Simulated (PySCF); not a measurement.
**C₃H₁₂NSi₂ (SMILES [CH2]CN(C)[SiH2][SiH3]) (doublet): density, localisation and related maps**

The calculation's input:

```
{"job": {"kind": "epr", "basis": "pcH-1"}, "charge": 0, "multiplicity": 2}
C     -1.355231    -1.496866    -0.375486
C     -1.464628    -0.573728     0.764887
N     -0.618514     0.607552     0.572003
C     -1.080762     1.492698    -0.466639
Si     1.069354     0.540890     0.957950
Si     2.416164    -0.532379    -0.590859
H     -2.042299    -1.433814    -1.198346
H     -0.425686    -2.009932    -0.541594
H     -1.124804    -1.047500     1.690553
H     -2.496432    -0.232350     0.901745
H     -2.146873     1.691158    -0.332150
H     -0.539892     2.434443    -0.394200
H     -0.930483     1.089545    -1.474400
H      1.419131     1.960122     1.122356
H      1.073615    -0.093698     2.283339
H      3.812271    -0.089642    -0.525145
H      1.983607    -0.308422    -1.977633
H      2.442700    -1.991761    -0.428038
```

Run with:

```sh
OMP_NUM_THREADS=1 python probes_run.py task.json out
```

Geometry: GFN2-xTB.

All numbers below come from UKS B3LYP, pcH-1 on C H N Si, non-relativistic, mean-field spin-orbit, GIAO in PySCF.

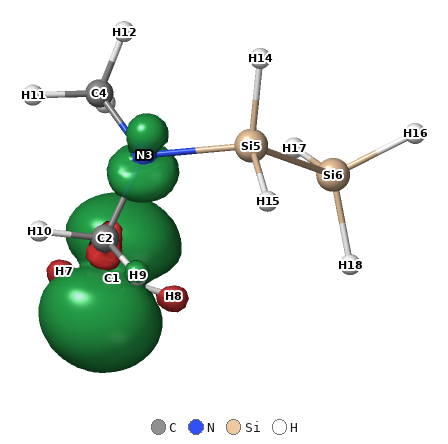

Figure 1. Isosurfaces of the spin density (α minus β) at +0.03 (green) and −0.03 e/Å³ (red), seen at a tilt.

### Where is the unpaired spin?

The unpaired spin (1 electron) lies mostly on C1 (about 0.7) and N3 (about 0.1), in electrons by Hirshfeld's partition.

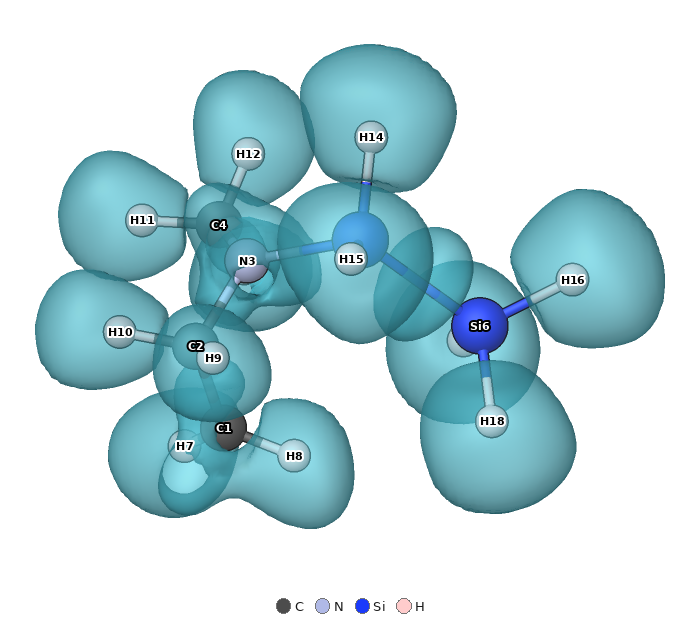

Figure 2. Isosurface of the electron localisation function at 0.75 (cyan), seen across its widest extent. Only the valence region is drawn (cores and ρ < 0.01 e/Å³ removed).

### What do the ELF domains correspond to?

At this value the surface marks out one region between bonded Si–Si atoms (shared pairs), ten regions around hydrogen nuclei, one region on N in which the atom's valence shell and bonds are merged and one joined region spread over several atoms (C, H), in which their bonds and any lone pairs are merged. Profiles from the grid: C–N (1.44 Å): the ELF peaks at about 0.90 between the atoms (a covalent bond). C–C (1.47 Å): the ELF peaks at about 0.95 between the atoms, as expected for localised, covalent bonding.

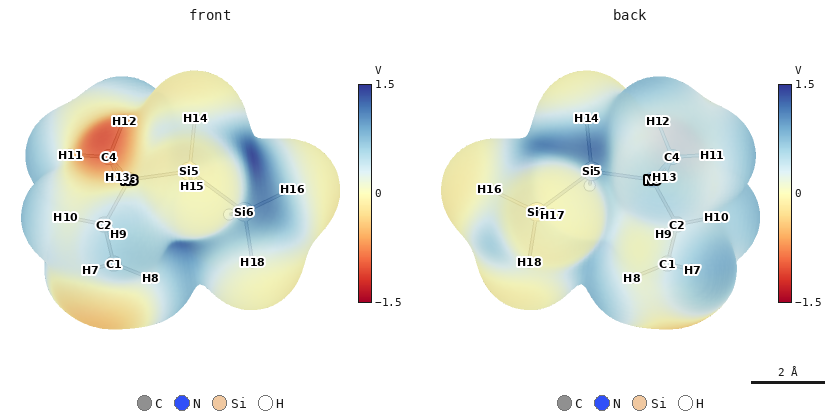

Figure 3. The electrostatic potential painted on the density surface at 0.002 e/bohr³, seen from the front and from behind; red is negative and blue positive.

### Which sites attract a positive test charge, and which a negative one?

A positive charge is drawn to the negative regions and a negative charge to the positive ones. The most negative region (about −1.0 V) lies over N3, the most positive (about +1.3 V) over Si5.

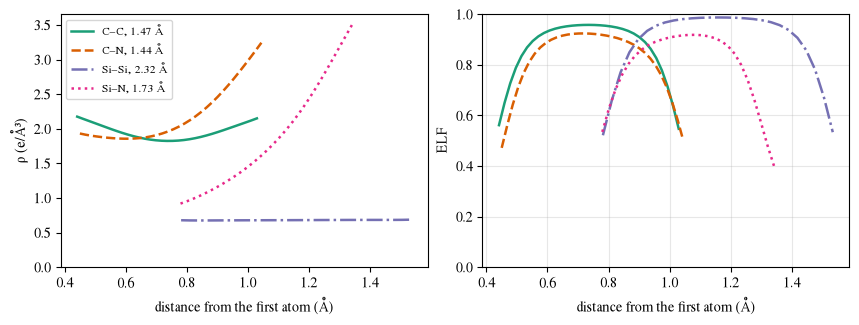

Figure 4. Total electron density and ELF along straight lines between neighbouring atoms. The curves leave out the atomic cores.

### What kind of bonding do the profiles show?

C–C (1.47 Å): ρ is about 1.8 e/Å³ halfway; the ELF peaks at about 0.95 between the atoms, as expected for a covalent bond.
C–N (1.44 Å): ρ is about 1.9 e/Å³ halfway; the ELF peaks at about 0.90 between the atoms: localised, covalent bonding.
Si–Si (2.32 Å): ρ at the midpoint is about 0.68 e/Å³; the ELF peaks at about 1 between the atoms: a shared electron pair.
Si–N (1.73 Å): the density is about 1.1 e/Å³ at the midpoint; the ELF peaks at about 0.90 between the atoms (a shared but strongly polarised pair).

The PySCF run behind this (18 atoms in its input) took 3 min (wall time) on one thread of Intel Xeon at 2.5 GHz, with a peak memory of 0.97 GiB. The host was shared, so the time is rough.
